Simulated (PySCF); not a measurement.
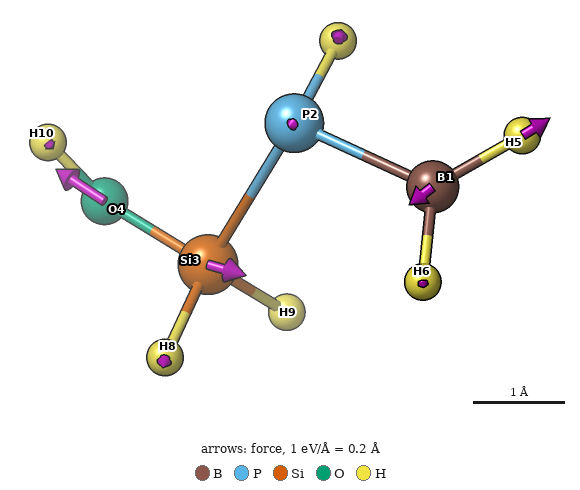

Starting geometry of BSiPH6O with the computed forces as purple arrows. A ball-and-stick model, seen from a free direction.

The start comes from GFN2-xTB. Its atoms were then displaced at random by about 0.01 Å.

All numbers below come from PBE0-D3(BJ)/def2-SVP geometry optimisation, gas phase (PySCF 2.14.0, density-fitted response routines). 

What follows when this structure is relaxed?

Answer. It isn't relaxed: the largest force vector, on the O atom, is 3.59 eV/Å. The final displacements have little in common with the starting forces (cosine between the two patterns 0.09). The atom that moves furthest after the best rigid fit is an H atom (0.45 Å). Largest moves by element: H 0.45 Å, P 0.31 Å, O 0.22 Å, Si 0.15 Å, B 0.12 Å. Near-neighbour distances that change, for instance: O–Si 1.579 → 1.663 Å, B–H 1.139 → 1.206 Å, H–Si 1.456 → 1.494 Å, H–P 1.383 → 1.419 Å. Bond angles that change, for instance: Si–O–H 124.6° → 116.3°, B–P–H 103.1° → 108.3°, Si–P–H 102.5° → 107.0°. After 9 geometry steps the energy has fallen by 6.90 kcal/mol.

Cost: the PBE0-D3(BJ)/def2-SVP geometry optimisation behind this (10 atoms in its input) took 36 s (wall time) on one thread of Intel Xeon Platinum 8259CL, with a peak memory of 0.39 GiB. The host was shared with other jobs, which can slow a run.
